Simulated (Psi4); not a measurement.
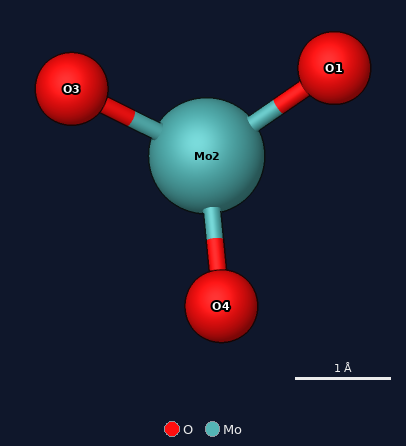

Fig. 1: The input geometry (ball-and-stick view, seen on its broad side; atoms are numbered from 1 in the order of the input). Sticks mark near contacts.

**Single-point calculation, with input and output: MoO3**

The run: single-point calculation of MoO3, SMILES [O]=[Mo](=[O])=[O]. Method and program: MP2/def2-TZVPP, RHF, core potentials def2 (Psi4 1.11).

The geometry comes from this level: PBE0-D4/def2-TZVP.

### Input (moo3.py)
```python
import psi4

psi4.set_memory(1600000000)
psi4.set_num_threads(1)
psi4.set_output_file('output.dat', False)

mol = psi4.geometry("""
0 1
O     -1.82925489    -0.28308097     2.38577923
Mo    -0.26097118    -0.63589284    -0.37851214
O      2.84781727    -1.14819759     0.16780768
O     -0.65233346     1.95322092    -2.21362518
units au
symmetry c1
""")

psi4.set_options({
    'basis': 'def2-TZVPP',
    'puream': True,
    'scf_type': 'df',
    'num_frozen_docc': 3,
})

energy_value = psi4.energy("mp2")
print(f'total energy {energy_value:.8f} hartree = {energy_value * 27.211386:.5f} eV')
for k, v in sorted(psi4.core.scalar_variables().items()):
    print(f'{k:45s} {v:18.10f}')
```

Run on 1 thread of Intel Xeon (Granite Rapids), 12 GiB of memory available, shared host.

Run as:
```bash
python moo3.py
```

### What the program printed
```
Psi4 1.11 release

   => Loading Basis Set <=

    Name: DEF2-TZVPP
    Role: ORBITAL
    Keyword: BASIS

    !!!  WARNING: ECP capability is in beta. Please check occupations closely.  !!!

         ---------------------------------------------------------
                                   SCF
                              RHF Reference
                        1 Threads,   1525 MiB Core
         ---------------------------------------------------------

  ==> Geometry <==

    Molecular point group: c1
    Full point group: C1

    Geometry (in Bohr), charge = 0, multiplicity = 1:

       Center              X                  Y                   Z               Mass
    ------------   -----------------  -----------------  -----------------  -----------------
         O           -1.694271898372     0.086436251869     2.602522620401    15.994914619570
         MO          -0.125988188372    -0.266375618131    -0.161768749599    97.905404820000
         O            2.982800261628    -0.778680368131     0.384551070401    15.994914619570
         O           -0.517350468372     2.322738141869    -1.996881789599    15.994914619570

  Running in c1 symmetry.

  Rotational constants: A =      0.23711  B =      0.23709  C =      0.13665 [cm^-1]
  Rotational constants: A =   7108.42779  B =   7107.84232  C =   4096.80052 [MHz]
  Nuclear repulsion =  141.662163929513753

  Charge       = 0
  Multiplicity = 1
  Electrons    = 38
  Nalpha       = 19
  Nbeta        = 19

  ==> Algorithm <==

  SCF Algorithm Type is DF.
  DIIS enabled.
  MOM disabled.
  Fractional occupation disabled.
  Guess Type is SAD.
  Energy threshold   = 1.00e-08
  Density threshold  = 1.00e-08
  Integral threshold = 1.00e-12

  ==> Primary Basis <==

  Basis Set: DEF2-TZVPP
    Blend: DEF2-TZVPP
    Number of shells: 49
    Number of basis functions: 149
    Number of Cartesian functions: 179
    Spherical Harmonics?: true
    Max angular momentum: 4

  Core potential: DEF2-TZVPP
    Number of shells: 4
    Number of ECP primitives: 14
    Number of ECP core electrons: 28
    Max angular momentum: 3

   => Loading Basis Set <=

    Name: (DEF2-TZVPP AUX)
    Role: JKFIT
    Keyword: DF_BASIS_SCF

  ==> Integral Setup <==

  DFHelper Memory: AOs need 0.087 GiB; user supplied 1.118 GiB.
  SCF_SUBTYPE=INCORE selected. In-core MEM_DF algorithm will be used.
  Using in-core AOs.

  ==> MemDFJK: Density-Fitted J/K Matrices <==

    J tasked:                   Yes
    K tasked:                   Yes
    wK tasked:                   No
    Memory [MiB]:              1144
    Algorithm:                 Core
    Schwarz Cutoff:           1E-12
    Mask sparsity (%):       1.5765
    Fitting Condition:        1E-10

   => Auxiliary Basis Set <=

  Basis Set: (DEF2-TZVPP AUX)
    Blend: DEF2-UNIVERSAL-JKFIT
    Number of shells: 124
    Number of basis functions: 486
    Number of Cartesian functions: 663
    Spherical Harmonics?: true
    Max angular momentum: 6

  Minimum eigenvalue in the overlap matrix is 2.0298634695E-03.
  Reciprocal condition number of the overlap matrix is 4.0802808197E-04.
    Using symmetric orthogonalization.

  ==> Pre-Iterations <==

  SCF Guess: Superposition of Atomic Densities via on-the-fly atomic UHF (no occupation information).

   -------------------------
    Irrep   Nso     Nmo
   -------------------------
     A        149     149
   -------------------------
    Total     149     149
   -------------------------

  ==> Iterations <==

                           Total Energy        Delta E     RMS |[F,P]|

   @DF-RHF iter SAD:  -290.63618607251846   -2.90636e+02   0.00000e+00
   @DF-RHF iter   1:  -291.40130536364103   -7.65119e-01   9.25554e-03 ADIIS/DIIS
   @DF-RHF iter   2:  -289.81857728483976    1.58273e+00   1.76785e-02 ADIIS/DIIS
   @DF-RHF iter   3:  -292.16857222136929   -2.34999e+00   1.04825e-03 ADIIS/DIIS
   @DF-RHF iter   4:  -292.17790381425857   -9.33159e-03   3.75597e-04 ADIIS/DIIS
   @DF-RHF iter   5:  -292.17984339612576   -1.93958e-03   2.51989e-04 ADIIS/DIIS
   @DF-RHF iter   6:  -292.18086117380619   -1.01778e-03   1.07280e-04 ADIIS/DIIS
   @DF-RHF iter   7:  -292.18150276391685   -6.41590e-04   4.71723e-05 DIIS
   @DF-RHF iter   8:  -292.18167523416179   -1.72470e-04   2.24294e-05 DIIS
   @DF-RHF iter   9:  -292.18170772110341   -3.24869e-05   9.17276e-06 DIIS
   @DF-RHF iter  10:  -292.18171290844998   -5.18735e-06   3.59803e-06 DIIS
   @DF-RHF iter  11:  -292.18171372474671   -8.16297e-07   2.24684e-06 DIIS
   @DF-RHF iter  12:  -292.18171387924053   -1.54494e-07   1.22183e-06 DIIS
   @DF-RHF iter  13:  -292.18171395417630   -7.49358e-08   5.13059e-07 DIIS
   @DF-RHF iter  14:  -292.18171397542159   -2.12453e-08   1.90105e-07 DIIS
   @DF-RHF iter  15:  -292.18171397845481   -3.03322e-09   6.21588e-08 DIIS
   @DF-RHF iter  16:  -292.18171397873147   -2.76657e-10   2.91390e-08 DIIS
   @DF-RHF iter  17:  -292.18171397877251   -4.10409e-11   1.32252e-08 DIIS
   @DF-RHF iter  18:  -292.18171397878280   -1.02887e-11   9.73851e-09 DIIS
  Energy and wave function converged.

  ==> Post-Iterations <==

    Orbital Energies [Eh]
    ---------------------

    Doubly Occupied:

       1A    -20.598979     2A    -20.598957     3A    -20.598952
       4A     -3.240892     5A     -2.096816     6A     -2.096800
       7A     -2.077765     8A     -1.270175     9A     -1.247194
      10A     -1.247175    11A     -0.635181    12A     -0.635177
      13A     -0.589128    14A     -0.584852    15A     -0.584833
      16A     -0.489635    17A     -0.482971    18A     -0.482959
      19A     -0.480982

    Virtual:

      20A     -0.075541    21A      0.034547    22A      0.034555
      23A      0.065073    24A      0.089934    25A      0.089935
      26A      0.101342    27A      0.149199    28A      0.149203
      29A      0.215971    30A      0.305808    31A      0.336965
      32A      0.336968    33A      0.403413    34A      0.403421
      35A      0.420128    36A      0.466159    37A      0.466164
      38A      0.635086    39A      0.635095    40A      0.636722
      41A      0.698034    42A      0.700672    43A      0.700682
      44A      0.729856    45A      0.776687    46A      0.776690
      47A      0.934480    48A      0.975613    49A      1.015647
      50A      1.015652    51A      1.019208    52A      1.019209
      53A      1.083235    54A      1.131302    55A      1.131317
      56A      1.134470    57A      1.253642    58A      1.342713
      59A      1.342725    60A      1.450056    61A      1.596406
      62A      1.596407    63A      1.692284    64A      1.692298
      65A      1.696195    66A      1.809502    67A      1.842621
      68A      1.842624    69A      1.943514    70A      2.007812
      71A      2.007862    72A      2.178925    73A      2.234467
      74A      2.243790    75A      2.243802    76A      2.346424
      77A      2.346453    78A      2.485946    79A      2.533516
      80A      2.533535    81A      2.764055    82A      2.764068
      83A      2.792609    84A      2.803446    85A      2.811742
      86A      2.812524    87A      2.812533    88A      2.919873
      89A      2.919876    90A      2.949745    91A      2.952423
      92A      2.952423    93A      2.958556    94A      3.163245
      95A      3.174290    96A      3.174341    97A      3.348667
      98A      3.394445    99A      3.394454   100A      3.427361
     101A      3.427371   102A      3.461112   103A      3.618112
     104A      3.618137   105A      3.767294   106A      4.065554
     107A      5.075080   108A      5.075277   109A      5.546277
     110A      5.549851   111A      5.549851   112A      5.558547
     113A      5.558547   114A      5.572220   115A      5.625664
     116A      5.638222   117A      5.638222   118A      5.657165
     119A      5.686539   120A      5.686540   121A      5.855068
     122A      5.855095   123A      5.903570   124A      5.949779
     125A      5.949804   126A      6.076333   127A      6.220821
     128A      6.508276   129A      6.508362   130A      6.744306
     131A      6.768162   132A      6.768174   133A      6.840246
     134A      6.846236   135A      6.846238   136A      7.209599
     137A      7.232397   138A      7.232398   139A      7.267163
     140A      7.267185   141A      7.352321   142A      7.362523
     143A      7.671382   144A      7.671382   145A     25.387464
     146A     45.018113   147A     45.344733   148A     45.344816
     149A     85.933334

    Final Occupation by Irrep:
              A
    DOCC [    19 ]
    NA   [    19 ]
    NB   [    19 ]

  @DF-RHF Final Energy:  -292.18171397878280

   => Energetics <=

    Nuclear Repulsion Energy =            141.6621639295137527
    One-Electron Energy =                -707.6089089220979531
    Two-Electron Energy =                 273.7650310138013765
    Total Energy =                       -292.1817139787827955

Computation Completed

Properties will be evaluated at   0.000000,   0.000000,   0.000000 [a0]

Properties computed using the SCF density matrix

 Multipole Moments:

 ------------------------------------------------------------------------------------
     Multipole            Electronic (a.u.)      Nuclear  (a.u.)        Total (a.u.)
 ------------------------------------------------------------------------------------

 L = 1.  Multiply by 2.5417464519 to convert [e a0] to [Debye]
 Dipole X            :         -5.2437652            4.4055885           -0.8381767
 Dipole Y            :        -11.0865392            9.3146936           -1.7718456
 Dipole Z            :         -6.7330299            5.6567727           -1.0762572
 Magnitude           :                                                    2.2361365

 ------------------------------------------------------------------------------------

	total time  =          1 seconds =       0.02 minutes

  //>>>>>>>>>>>>>>>>>>>>>>>>>>>>>>>>>>>//
  //               DFMP2               //
  //<<<<<<<<<<<<<<<<<<<<<<<<<<<<<<<<<<<//

   => Loading Basis Set <=

    Name: (DEF2-TZVPP AUX)
    Role: RIFIT
    Keyword: DF_BASIS_MP2

	 --------------------------------------------------------
	                          DF-MP2
	      2nd-Order Density-Fitted Moller-Plesset Theory
	              RMP2 Wavefunction,   1 Threads

	 --------------------------------------------------------

   => Auxiliary Basis Set <=

  Basis Set: (DEF2-TZVPP AUX)
    Blend: DEF2-TZVPP-RI
    Number of shells: 100
    Number of basis functions: 404
    Number of Cartesian functions: 551
    Spherical Harmonics?: true
    Max angular momentum: 6

	 --------------------------------------------------------
	                 NBF =   149, NAUX =   404
	 --------------------------------------------------------
	   CLASS    FOCC     OCC    AOCC    AVIR     VIR    FVIR
	   PAIRS       3      19      16     130     130       0
	 --------------------------------------------------------

	-----------------------------------------------------------
	 ==================> DF-MP2 Energies <====================
	-----------------------------------------------------------
	 Reference Energy          =    -292.1817139787827955 [Eh]
	 Singles Energy            =      -0.0000000000000000 [Eh]
	 Same-Spin Energy          =      -0.4035712851220933 [Eh]
	 Opposite-Spin Energy      =      -0.9470181450118377 [Eh]
	 Correlation Energy        =      -1.3505894301339310 [Eh]
	 Total Energy              =    -293.5323034089167322 [Eh]
	-----------------------------------------------------------
	 ================> DF-SCS-MP2 Energies <==================
	-----------------------------------------------------------
	 SCS Same-Spin Scale       =       0.3333333333333333 [-]
	 SCS Opposite-Spin Scale   =       1.2000000000000000 [-]
	 SCS Same-Spin Energy      =      -0.1345237617073644 [Eh]
	 SCS Opposite-Spin Energy  =      -1.1364217740142051 [Eh]
	 SCS Correlation Energy    =      -1.2709455357215695 [Eh]
	 SCS Total Energy          =    -293.4526595145043757 [Eh]
	-----------------------------------------------------------

	total time  =          1 seconds =       0.02 minutes
```

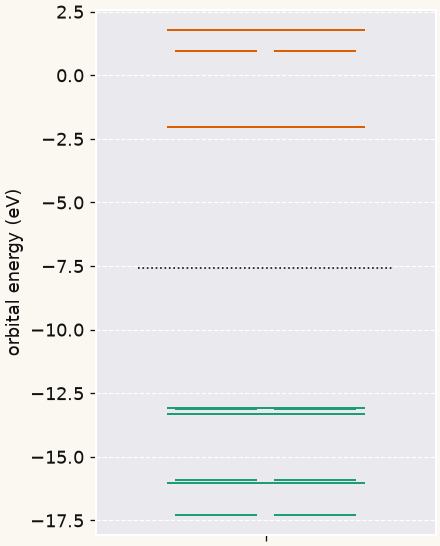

Fig. 2: Orbital energies near the frontier (SCF reference); the dotted line parts filled from empty levels, and levels within 0.02 eV of each other stand side by side. Highest filled −13.09 eV, lowest empty −2.06 eV, 11.03 eV apart.

### Results in brief

| quantity | value |
| --- | --- |
| outcome | converged |
| total energy | −293.532303 hartree |
| SCF energy | −292.181714 hartree |
| MP2 energy | −293.532303 hartree |
| correlation energy | −1.350589 hartree |
| basis functions | 149 |
| HOMO of the SCF reference | −13.09 eV |
| LUMO of the SCF reference | −2.06 eV |
| wall time | 2.8 s |
| peak memory | 0.31 GiB |
